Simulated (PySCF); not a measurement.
**C₅H₇FSSi: excited-state calculation**

The run: excited-state calculation of C₅H₇FSSi. Method and program: TDDFT PBE0/def2-SVPD, vertical, gas phase, core orbitals frozen in the response (PySCF 2.14.0).

The geometry comes from this level: GFN2-xTB.

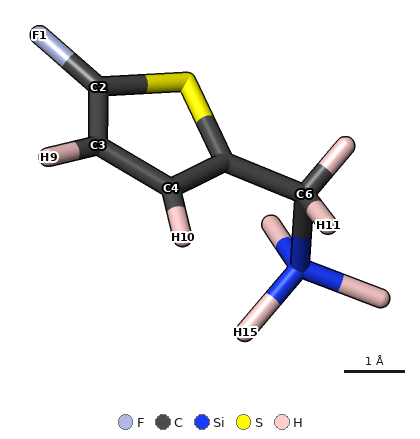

Fig. 1: The input geometry (stick view, seen at a tilt; atoms are numbered from 1 in the order of the input). Bond lengths as drawn: C–C 1.35 to 1.48 Å, C–F 1.34 Å, C–H 1.07 to 1.09 Å, C–S 1.73 to 1.74 Å, C–Si 1.92 Å and H–Si 1.46 Å.

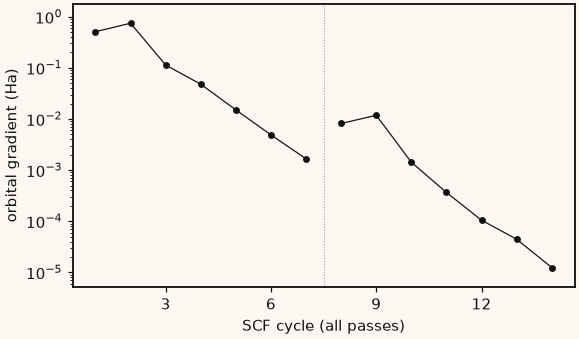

Fig. 2: Convergence of the self-consistent field: orbital gradient against the SCF cycle. The dotted line marks the change from a coarse to the final integration grid. The first 7 cycles use a coarse grid, the final grid takes over at cycle 8, and the field converges after 14 cycles in all.

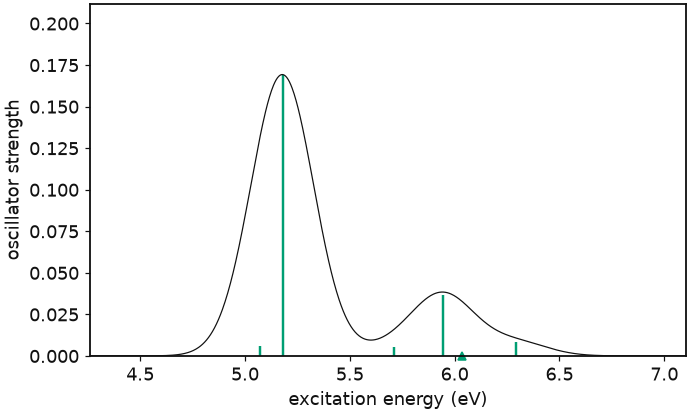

Fig. 3: Computed excitations as sticks (degenerate states added up, dark ones marked on the axis), with a Gaussian envelope of 0.35 eV full width at half maximum, scaled to the tallest. Of the 6 states the lowest lies at 5.07 eV (f = 0.006); the strongest line is at 5.18 eV, or 239 nm (f = 0.169).

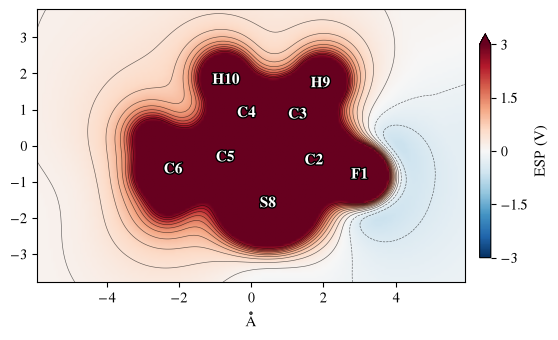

Fig. 4: Electrostatic potential on the plane of atoms C4, C5 and C6. The section cuts through F, C, S and H sites.

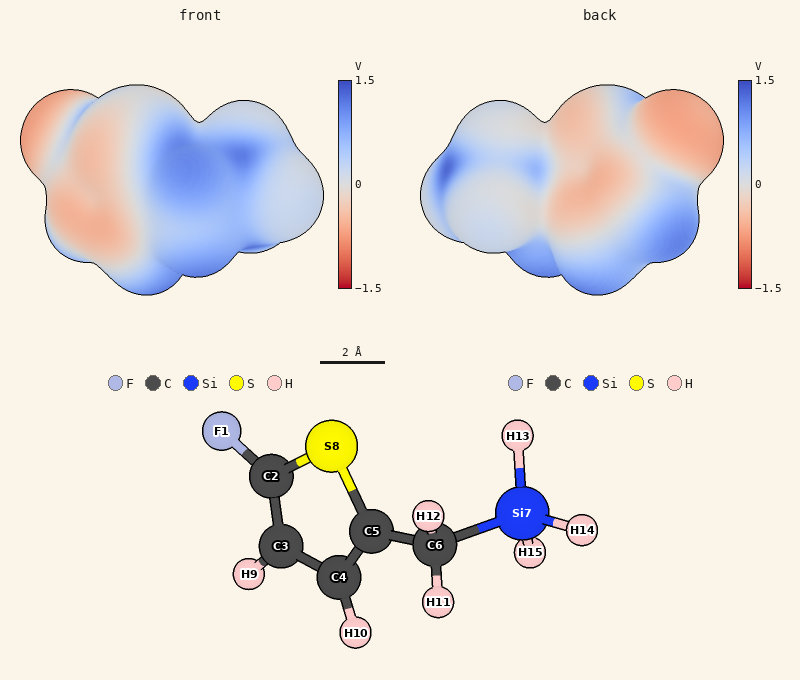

Fig. 5: The electrostatic potential painted on the density surface at 0.002 e/bohr³, seen at a tilt and from behind; the colour scale runs from red (negative) to blue (positive). The bare structure is drawn below in the same view. Its dipole moment is 2.06 D.

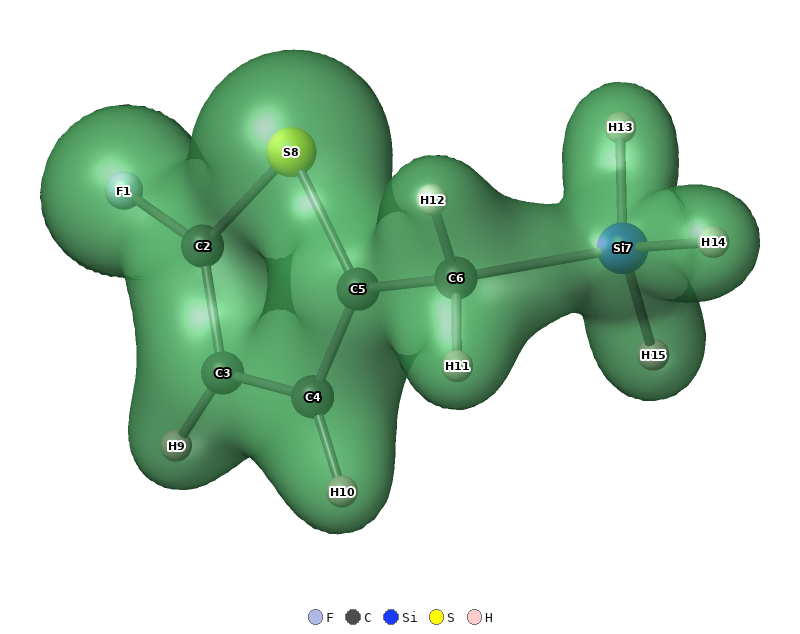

Fig. 6: Isosurface of the total electron density at 0.4 e/Å³ (green), seen at a tilt. At this value the surface is in one piece. On the grid the lowest density along these lines, outside the cores, is 1.8 e/Å³ (C–F, 1.34 Å), 2.2 e/Å³ (C–C, 1.35 Å), 1.4 e/Å³ (C–S, 1.73 Å) and 0.73 e/Å³ (C–Si, 1.92 Å).

The input and output of the run follow.

Input file
```
{"job": {"kind": "uv", "xc": "PBE0", "basis": "def2-SVPD", "nstates": 6, "ntriplets": 2}, "charge": 0, "multiplicity": 1}
F     -3.391040     1.603623     0.707293
C     -2.367594     0.816108     0.363527
C     -2.381518    -0.175968    -0.555047
C     -1.114150    -0.799571    -0.656402
C     -0.175293    -0.281698     0.178331
C      1.252246    -0.648292     0.298536
Si     2.354861     0.498112    -0.773594
S     -0.827876     1.022933     1.130253
H     -3.247859    -0.449610    -1.127636
H     -0.914580    -1.614287    -1.329007
H      1.381726    -1.683554    -0.018349
H      1.568757    -0.578456     1.339264
H      2.203161     1.871435    -0.296421
H      3.737469     0.044367    -0.624165
H      1.917278     0.382848    -2.164149
```

The first line tells a small driver script what to run in PySCF; the rest is the geometry in Å.

Launch command:
```bash
OMP_NUM_THREADS=1 python <driver script> task.json out
```

Log
```
coarse grid: 14104 points
cycle   1  E = -981.0722026387  dE =  1.196e+00  |g| = 5.093e-01  |ddm| = 7.076e+00
cycle   2  E = -981.0004727170  dE =  7.173e-02  |g| = 7.462e-01  |ddm| = 2.102e+00
cycle   3  E = -981.1270552330  dE = -1.266e-01  |g| = 1.135e-01  |ddm| = 1.552e+00
cycle   4  E = -981.1303427510  dE = -3.288e-03  |g| = 4.784e-02  |ddm| = 3.477e-01
cycle   5  E = -981.1308173702  dE = -4.746e-04  |g| = 1.510e-02  |ddm| = 1.091e-01
cycle   6  E = -981.1308696511  dE = -5.228e-05  |g| = 4.889e-03  |ddm| = 4.652e-02
cycle   7  E = -981.1308755855  dE = -5.934e-06  |g| = 1.668e-03  |ddm| = 1.328e-02
final grid: 128920 points
cycle   8  E = -981.2440100972  dE = -2.435e-05  |g| = 8.169e-03  |ddm| = 1.290e-01
cycle   9  E = -981.2439899161  dE =  2.018e-05  |g| = 1.181e-02  |ddm| = 3.710e-02
cycle  10  E = -981.2440273146  dE = -3.740e-05  |g| = 1.427e-03  |ddm| = 2.802e-02
cycle  11  E = -981.2440278343  dE = -5.196e-07  |g| = 3.659e-04  |ddm| = 4.280e-03
cycle  12  E = -981.2440278677  dE = -3.337e-08  |g| = 1.049e-04  |ddm| = 1.252e-03
cycle  13  E = -981.2440278701  dE = -2.424e-09  |g| = 4.461e-05  |ddm| = 4.231e-04
cycle  14  E = -981.2440278705  dE = -4.684e-10  |g| = 1.247e-05  |ddm| = 9.269e-05
converged SCF energy = -981.2440278705

Static polarisability (au): isotropic 102.466, principal 77.188 101.499 128.711

Singlet excitations
state   eV       nm        f      main configurations
  1   5.0715    244.5   0.00603   H->L+1 0.86
  2   5.1805    239.3   0.16925   H->L 0.92
  3   5.7103    217.1   0.00538   H->L+2 0.90
  4   5.9446    208.6   0.03660   H-1->L 0.68, H->L+4 0.15
  5   6.0343    205.5   0.00089   H-1->L+1 0.81, H-1->L+2 0.11
  6   6.2917    197.1   0.00849   H->L+3 0.68, H->L+4 0.19

Triplet excitations (Tamm-Dancoff, eV): 3.4529 4.8257
```

Summary

| quantity | value |
| --- | --- |
| outcome | converged |
| total energy | −981.244028 hartree |
| HOMO | −6.41 eV |
| LUMO | −0.54 eV |
| dipole moment | 2.06 D |
| mean polarisability | 102.47 a.u. |
| lowest singlet excitation | 5.07 eV |
| hardware | 1 CPU thread, shared host |
| wall time | 47 s |
| peak memory | 0.91 GiB |

Hardware used: one thread of Arm Neoverse V1. The machine was shared with other jobs.
